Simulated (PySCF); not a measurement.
# Run report: B$_{3}$N$_{3}$H$_{6}$, geometry relaxation

System: B$_{3}$N$_{3}$H$_{6}$, SMILES B1NBNBN1.
Method: PBE0-D3(BJ)/def2-SVP geometry optimisation, gas phase (PySCF 2.14.0).

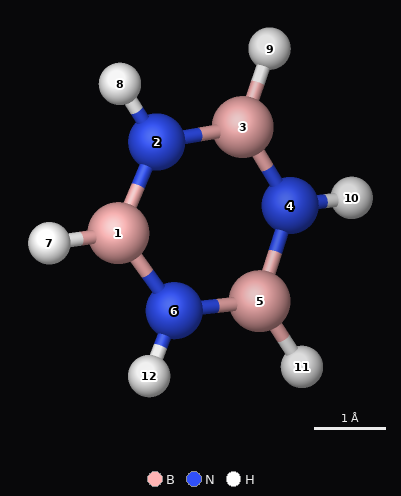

**Figure 1.** The input geometry (ball-and-stick view, seen at a tilt; atoms are numbered from 1 in the order of the input). Bond lengths as drawn: B–H 1.15 to 1.20 Å, B–N 1.36 to 1.44 Å and H–N 1.01 to 1.03 Å.

## The input
```
{"job": {"xc": "PBE0", "basis": "def2-SVP", "d3": "d3bj", "grid": 1, "shake": 0.01, "kind": "geom"}, "charge": 0, "multiplicity": 1}
B      0.978050    -1.096150    -0.078390
N      1.340530     0.242250     0.263690
B      0.410860     1.322610     0.346890
N     -0.894730     1.039800     0.072020
B     -1.391410    -0.261490    -0.289220
N     -0.421730    -1.279830    -0.349480
H      1.748880    -1.947330    -0.149380
H      2.335360     0.431860     0.452800
H      0.781410     2.413240     0.666800
H     -1.601370     1.785950     0.141380
H     -2.531680    -0.466330    -0.496460
H     -0.714470    -2.212860    -0.589680
```

The first line tells a small driver script what to run in PySCF; the rest is the geometry in Å.

Launched with:
```bash
OMP_NUM_THREADS=1 python <driver script> task.json out
```

## Output
```
step   0  E = -242.19678407  max force = 0.068813
step   1  E = -242.20255476  max force = 0.021997
step   2  E = -242.20312223  max force = 0.007897
step   3  E = -242.20349852  max force = 0.006064
step   4  E = -242.20363101  max force = 0.000532
step   5  E = -242.20363123  max force = 0.000681
step   6  E = -242.20363719  max force = 0.000246
optimisation converged
```

## Trajectory as extended XYZ (Å, eV, eV/Å), 7 frames, from step=0 to step=6
```
12
Properties=species:S:1:pos:R:3:forces:R:3 step=0 energy=-6590.51018
B     0.9780   -1.0961   -0.0784   -1.4441   1.8143   0.0541
N     1.3405    0.2422    0.2637    1.3566  -0.2390   0.1365
B     0.4109    1.3226    0.3469    2.1941   0.1532   0.4695
N    -0.8947    1.0398    0.0720   -3.5385   0.1228  -0.5276
B    -1.3914   -0.2615   -0.2892    0.8902   0.6559   0.3627
N    -0.4217   -1.2798   -0.3495    0.5740  -0.8063  -0.0542
H     1.7489   -1.9473   -0.1494    0.9810  -1.1863  -0.0747
H     2.3354    0.4319    0.4528   -0.7991  -0.0888  -0.1132
H     0.7814    2.4132    0.6668    0.0972   0.3603   0.0547
H    -1.6014    1.7859    0.1414    0.6198  -0.4802  -0.0520
H    -2.5317   -0.4663   -0.4965   -0.7660  -0.0830  -0.1717
H    -0.7145   -2.2129   -0.5897   -0.1653  -0.2227  -0.0842
12
Properties=species:S:1:pos:R:3:forces:R:3 step=1 energy=-6590.66721
B     1.0698   -1.1932    0.1378    0.3805  -0.3871  -0.0917
N     1.4942    0.1280    0.4679   -0.2382  -0.0189   0.0755
B     0.6002    1.2355    0.4557   -0.6077  -0.0802  -0.0585
N    -0.7851    0.9751    0.1300    1.1311  -0.0286  -0.0015
B    -1.2487   -0.3294   -0.1882   -0.2569  -0.1842  -0.0537
N    -0.3002   -1.4009   -0.1821   -0.1450   0.2398   0.0497
H     1.8715   -2.1157    0.1054   -0.1943   0.1882   0.0750
H     2.4517    0.2722    0.7501    0.1352   0.0471  -0.0662
H     0.9709    2.3537    0.7174    0.0382   0.0560  -0.0067
H    -1.3912    1.7688    0.0295   -0.3503   0.1846   0.1104
H    -2.4166   -0.5290   -0.4498    0.0799  -0.0057  -0.0375
H    -0.6199   -2.3313   -0.4147    0.0275  -0.0110   0.0050
12
Properties=species:S:1:pos:R:3:forces:R:3 step=2 energy=-6590.68265
B     1.0812   -1.2069    0.1409   -0.0961   0.2152  -0.0126
N     1.4851    0.1251    0.4609    0.3105  -0.0343   0.1306
B     0.5986    1.2397    0.4571   -0.3508  -0.2259  -0.0832
N    -0.7706    0.9680    0.1263    0.1138   0.4061  -0.0724
B    -1.2572   -0.3286   -0.2045    0.2498  -0.0284   0.1172
N    -0.2954   -1.3849   -0.1799   -0.1969  -0.3041  -0.0976
H     1.8689   -2.1291    0.1336   -0.0750   0.0629   0.0276
H     2.4504    0.2797    0.7198    0.0329   0.0295  -0.0435
H     0.9715    2.3596    0.7199    0.0162  -0.0189  -0.0037
H    -1.4019    1.7571    0.0704   -0.0541  -0.0538   0.0784
H    -2.4194   -0.5292   -0.4779    0.0532   0.0106  -0.0242
H    -0.6147   -2.3166   -0.4075   -0.0035  -0.0588  -0.0167
12
Properties=species:S:1:pos:R:3:forces:R:3 step=3 energy=-6590.69289
B     1.0731   -1.2017    0.1449   -0.0340   0.1386   0.0436
N     1.4943    0.1279    0.4593    0.0196  -0.1168  -0.0204
B     0.5927    1.2326    0.4551    0.1451   0.1806   0.0442
N    -0.7671    0.9785    0.1232   -0.3118   0.0774  -0.0768
B    -1.2404   -0.3260   -0.2135   -0.0378  -0.0185   0.0537
N    -0.3014   -1.4000   -0.1858    0.0721   0.0904   0.0029
H     1.8493   -2.1208    0.1639    0.1023  -0.1214  -0.0102
H     2.4677    0.2907    0.6915   -0.1293  -0.0241  -0.0260
H     0.9693    2.3526    0.7191    0.0120  -0.0219   0.0124
H    -1.4249    1.7552    0.1145    0.2102  -0.2392  -0.0037
H    -2.3963   -0.5216   -0.5024   -0.0599   0.0171  -0.0195
H    -0.6198   -2.3337   -0.4109    0.0115   0.0379  -0.0002
12
Properties=species:S:1:pos:R:3:forces:R:3 step=4 energy=-6590.69650
B     1.0739   -1.2001    0.1453    0.0089   0.0218   0.0030
N     1.4911    0.1281    0.4610   -0.0064  -0.0252   0.0040
B     0.5941    1.2371    0.4554   -0.0072   0.0022   0.0032
N    -0.7683    0.9753    0.1223   -0.0039   0.0083  -0.0274
B    -1.2447   -0.3282   -0.2081    0.0057  -0.0224   0.0040
N    -0.2997   -1.3973   -0.1855   -0.0007   0.0273   0.0026
H     1.8558   -2.1218    0.1567    0.0139  -0.0199   0.0005
H     2.4610    0.2883    0.6977    0.0049   0.0013  -0.0033
H     0.9715    2.3555    0.7211    0.0032  -0.0086   0.0019
H    -1.4189    1.7490    0.1041   -0.0147   0.0027   0.0105
H    -2.4031   -0.5220   -0.4966   -0.0082   0.0082   0.0003
H    -0.6161   -2.3301   -0.4144    0.0046   0.0041   0.0007
12
Properties=species:S:1:pos:R:3:forces:R:3 step=5 energy=-6590.69650
B     1.0771   -1.2009    0.1452   -0.0125   0.0241   0.0007
N     1.4914    0.1273    0.4615   -0.0098  -0.0107  -0.0003
B     0.5917    1.2347    0.4548    0.0039   0.0350   0.0122
N    -0.7714    0.9769    0.1203    0.0341  -0.0306  -0.0128
B    -1.2451   -0.3277   -0.2087    0.0021  -0.0076   0.0008
N    -0.2972   -1.3941   -0.1856   -0.0129  -0.0255  -0.0087
H     1.8587   -2.1240    0.1567   -0.0046   0.0009  -0.0014
H     2.4610    0.2896    0.6979    0.0029   0.0101   0.0005
H     0.9702    2.3519    0.7226    0.0038   0.0034   0.0026
H    -1.4231    1.7496    0.1056   -0.0049   0.0071   0.0071
H    -2.4037   -0.5228   -0.4966    0.0010  -0.0011   0.0014
H    -0.6132   -2.3269   -0.4147   -0.0032  -0.0051  -0.0022
12
Properties=species:S:1:pos:R:3:forces:R:3 step=6 energy=-6590.69667
B     1.0760   -1.1999    0.1450   -0.0006   0.0066   0.0007
N     1.4910    0.1281    0.4616   -0.0001  -0.0050   0.0024
B     0.5924    1.2363    0.4554   -0.0027   0.0073   0.0057
N    -0.7700    0.9758    0.1204    0.0087  -0.0025  -0.0127
B    -1.2448   -0.3286   -0.2089    0.0012  -0.0044   0.0013
N    -0.2978   -1.3956   -0.1862   -0.0045  -0.0062  -0.0037
H     1.8581   -2.1228    0.1565   -0.0019   0.0006  -0.0010
H     2.4607    0.2899    0.6980    0.0004   0.0037  -0.0009
H     0.9705    2.3536    0.7233    0.0010   0.0004   0.0016
H    -1.4224    1.7482    0.1058   -0.0023   0.0001   0.0060
H    -2.4036   -0.5226   -0.4966    0.0004   0.0006   0.0015
H    -0.6134   -2.3286   -0.4153    0.0004  -0.0011  -0.0008
```

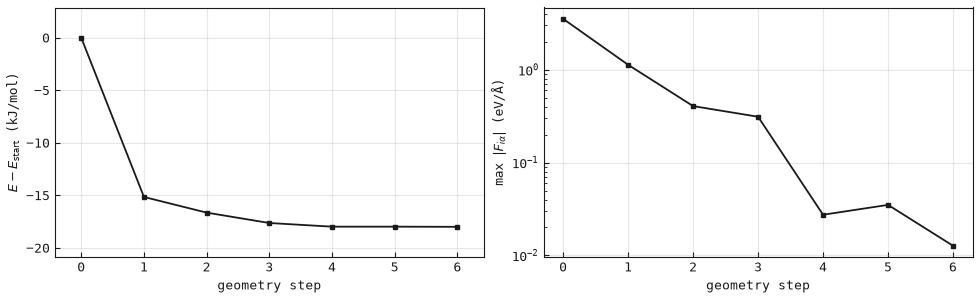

**Figure 2.** Progress of the relaxation, step by step (steps are counted from 0).

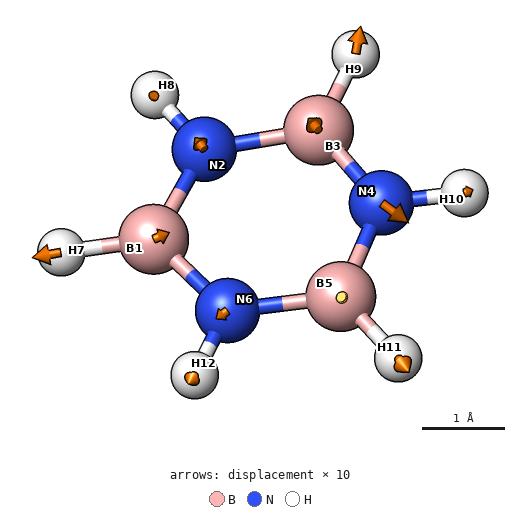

**Figure 3.** The starting structure with the displacements as orange arrows, magnified 10 times (ball-and-stick view, seen at a tilt). The two geometries are laid on each other by the best rigid fit. The energy falls by 18.0 kJ/mol in 6 geometry steps. The largest force component goes from 3.5 to 0.013 eV/Å. N4 moves most after the best rigid fit: 0.043 Å. By element the largest moves are N 0.043 Å, H 0.038 Å, B 0.028 Å. Among the contacts that change: B3–N4 1.364 → 1.427 Å, B1–H7 1.151 → 1.210 Å, B5–H11 1.177 → 1.210 Å, B5–N6 1.407 → 1.427 Å. Among the angles that change: N2–B1–N6 114.3° → 117.3°, B5–N4–H10 115.8° → 118.7°, B1–N6–B5 124.8° → 122.7°. (Atoms are counted from 1 in the order of the input.)

## Results in brief

| quantity | value |
| --- | --- |
| outcome | converged |
| total energy | −242.203637 hartree |
| dipole moment | 0.01 D |
| point group | D3h |
| hardware | 1 CPU thread, shared host |
| wall time | 32 s |
| peak memory | 0.48 GiB |

Hardware: one thread of Arm Neoverse V1. The machine was shared with other jobs.
